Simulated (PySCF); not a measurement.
# Two runs on C$_{5}$H$_{9}$Cl

System: C$_{5}$H$_{9}$Cl (1-chloro-3-methyl-1-butene).
Method of the first run: TDDFT PBE0/6-31G*, vertical, gas phase, core orbitals frozen in the response (PySCF 2.14.0).

The geometry comes from this level: PBE0-D3(BJ)/def2-SVP. Text and figures count atoms from 1; the logs count them from 0 in places.

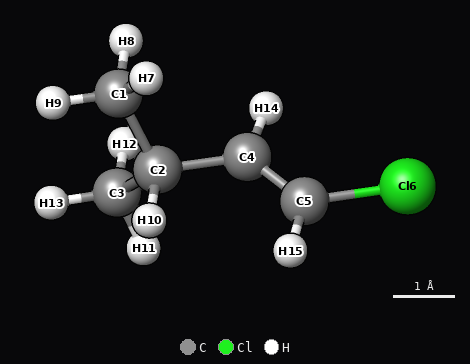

**Figure 1.** The input geometry (ball-and-stick view, seen at a tilt; atoms are numbered from 1 in the order of the input).

**Input, the first run**
```
{"job": {"kind": "uv", "xc": "PBE0", "basis": "6-31G*"}, "charge": 0, "multiplicity": 1}
C     -0.212178     1.216857    -0.938625
C      0.197431     0.194080     0.120883
C     -0.899711    -0.847882     0.338584
C      1.489079    -0.470552    -0.257716
C      2.605623    -0.388301     0.463522
Cl     4.088318    -1.157833     0.019508
H      0.560974     1.988275    -1.070072
H     -0.369948     0.729101    -1.914698
H     -1.153345     1.716106    -0.659770
H      0.357955     0.729978     1.073216
H     -0.621192    -1.563714     1.126121
H     -1.086376    -1.419973    -0.585231
H     -1.846608    -0.366678     0.629490
H      1.498580    -1.054454    -1.186424
H      2.672739     0.174456     1.398841
```

The first line tells a small driver script what to run in PySCF; the rest is the geometry in Å.

Hardware: 1 CPU thread, shared host.

**Output (the first run)**
```
coarse grid: 12640 points
cycle   1  E = -655.7290733154  dE =  4.763e-01  |g| = 3.847e-01  |ddm| = 3.396e+00
cycle   2  E = -655.7143476532  dE =  1.473e-02  |g| = 4.590e-01  |ddm| = 8.403e-01
cycle   3  E = -655.7677707704  dE = -5.342e-02  |g| = 1.028e-01  |ddm| = 5.047e-01
cycle   4  E = -655.7704999769  dE = -2.729e-03  |g| = 2.443e-02  |ddm| = 1.178e-01
cycle   5  E = -655.7706368934  dE = -1.369e-04  |g| = 6.833e-03  |ddm| = 2.620e-02
cycle   6  E = -655.7706493545  dE = -1.246e-05  |g| = 9.931e-04  |ddm| = 8.916e-03
cycle   7  E = -655.7706495753  dE = -2.208e-07  |g| = 3.006e-04  |ddm| = 1.237e-03
final grid: 116136 points
cycle   8  E = -655.7158426216  dE = -2.513e-05  |g| = 7.496e-03  |ddm| = 2.061e-02
cycle   9  E = -655.7158387659  dE =  3.856e-06  |g| = 8.468e-03  |ddm| = 1.693e-02
cycle  10  E = -655.7158582143  dE = -1.945e-05  |g| = 9.212e-04  |ddm| = 9.672e-03
cycle  11  E = -655.7158584418  dE = -2.274e-07  |g| = 2.931e-04  |ddm| = 1.317e-03
cycle  12  E = -655.7158584622  dE = -2.047e-08  |g| = 7.306e-05  |ddm| = 3.216e-04
cycle  13  E = -655.7158584635  dE = -1.290e-09  |g| = 2.061e-05  |ddm| = 9.560e-05
cycle  14  E = -655.7158584636  dE = -1.016e-10  |g| = 5.233e-06  |ddm| = 2.283e-05
converged SCF energy = -655.7158584636

Static polarisability (au): isotropic 64.142, principal 47.140 54.240 91.046

Singlet excitations
state   eV       nm        f      main configurations
  1   6.8075    182.1   0.00146   H->L+1 0.99
  2   6.9878    177.4   0.45923   H->L 0.95
  3   7.4469    166.5   0.00039   H-1->L 0.99
  4   8.2745    149.8   0.00037   H-2->L 0.77, H-3->L 0.17
  5   8.4485    146.8   0.00026   H-1->L+1 0.98
  6   8.5300    145.4   0.00316   H->L+3 0.75, H->L+2 0.10
  7   8.5911    144.3   0.00660   H-3->L 0.73, H-2->L 0.13
  8   8.7332    142.0   0.01008   H->L+2 0.82, H->L+3 0.13
  9   8.8842    139.6   0.01144   H-4->L 0.98
 10   9.5065    130.4   0.12847   H-5->L 0.92

Triplet excitations (Tamm-Dancoff, eV): 4.1496 6.1791 7.2767 7.4968
```

The input of the second run differs as follows (lines with − go, lines with + come):
```diff
-"basis": "6-31G*"
+"basis": "def2-SVP"
```

How does the second run compare with the first run?

The total energy of the second run is 164.4 kcal/mol higher, which measures the change of settings and not a stability. The HOMO goes from −6.94 to −7.01 eV. The LUMO goes from 0.41 to 0.23 eV. The dipole moment goes from 2.07 to 1.83 D. The lowest excitation goes from 6.81 to 6.87 eV. The strongest computed line goes from 6.99 to 6.87 eV (the strongest in each run, whichever transition that is). The SCF takes 13 iterations against 14. The basis functions go from 106 to 133.

**Output (the second run)**
```
coarse grid: 12640 points
cycle   1  E = -655.3428714321  dE =  4.215e-01  |g| = 3.520e-01  |ddm| = 3.779e+00
cycle   2  E = -655.3273044334  dE =  1.557e-02  |g| = 4.372e-01  |ddm| = 8.249e-01
cycle   3  E = -655.3758628570  dE = -4.856e-02  |g| = 9.519e-02  |ddm| = 5.058e-01
cycle   4  E = -655.3781239672  dE = -2.261e-03  |g| = 2.529e-02  |ddm| = 1.206e-01
cycle   5  E = -655.3782720428  dE = -1.481e-04  |g| = 7.066e-03  |ddm| = 2.867e-02
cycle   6  E = -655.3782847719  dE = -1.273e-05  |g| = 9.123e-04  |ddm| = 9.383e-03
cycle   7  E = -655.3782849402  dE = -1.683e-07  |g| = 3.621e-04  |ddm| = 1.205e-03
final grid: 116136 points
cycle   8  E = -655.4538825326  dE = -2.597e-05  |g| = 7.103e-03  |ddm| = 2.800e-02
cycle   9  E = -655.4538779696  dE =  4.563e-06  |g| = 8.190e-03  |ddm| = 1.653e-02
cycle  10  E = -655.4538963210  dE = -1.835e-05  |g| = 9.930e-04  |ddm| = 9.929e-03
cycle  11  E = -655.4538965746  dE = -2.536e-07  |g| = 2.872e-04  |ddm| = 1.494e-03
cycle  12  E = -655.4538965945  dE = -1.988e-08  |g| = 6.039e-05  |ddm| = 3.413e-04
cycle  13  E = -655.4538965953  dE = -8.042e-10  |g| = 2.153e-05  |ddm| = 8.678e-05
converged SCF energy = -655.4538965953

Static polarisability (au): isotropic 65.734, principal 51.048 55.546 90.609

Singlet excitations
state   eV       nm        f      main configurations
  1   6.8682    180.5   0.43434   H->L 0.95
  2   7.1446    173.5   0.00018   H->L+1 0.63, H->L+2 0.35
  3   7.1981    172.2   0.00022   H-1->L 0.99
  4   7.8032    158.9   0.00693   H->L+2 0.41, H->L+3 0.37, H->L+1 0.19
  5   8.0003    155.0   0.00793   H->L+3 0.59, H->L+2 0.21, H->L+1 0.17
  6   8.1566    152.0   0.00035   H-2->L 0.83, H-3->L 0.12
  7   8.4824    146.2   0.01182   H-3->L 0.84, H-2->L 0.14
  8   8.7193    142.2   0.00054   H-1->L+1 0.54, H-1->L+2 0.39
  9   8.7839    141.1   0.01385   H-4->L 0.97
 10   9.3318    132.9   0.06021   H->L+4 0.67, H-5->L 0.30

Triplet excitations (Tamm-Dancoff, eV): 4.1214 6.5557 7.0241 7.6933
```

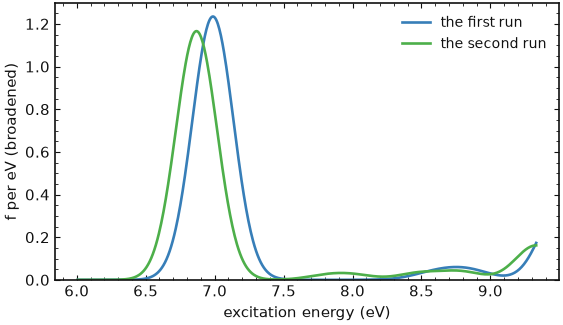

**Figure 2.** Absorption of the two runs from their computed states, each broadened by a Gaussian of 0.35 eV full width; the range ends where the shorter list of states ends.

**The two runs side by side**

| quantity | the first run | the second run |
| --- | --- | --- |
| outcome | converged | converged |
| total energy (hartree) | −655.715858 | −655.453897 |
| HOMO (eV) | −6.94 | −7.01 |
| LUMO (eV) | 0.41 | 0.23 |
| dipole moment (D) | 2.07 | 1.83 |
| lowest excitation (eV) | 6.81 | 6.87 |
| SCF iterations | 14 | 13 |
| strongest computed line (eV) | 6.99 | 6.87 |
| basis functions | 106 | 133 |
| wall time (shared host) | 13 s | 17 s |
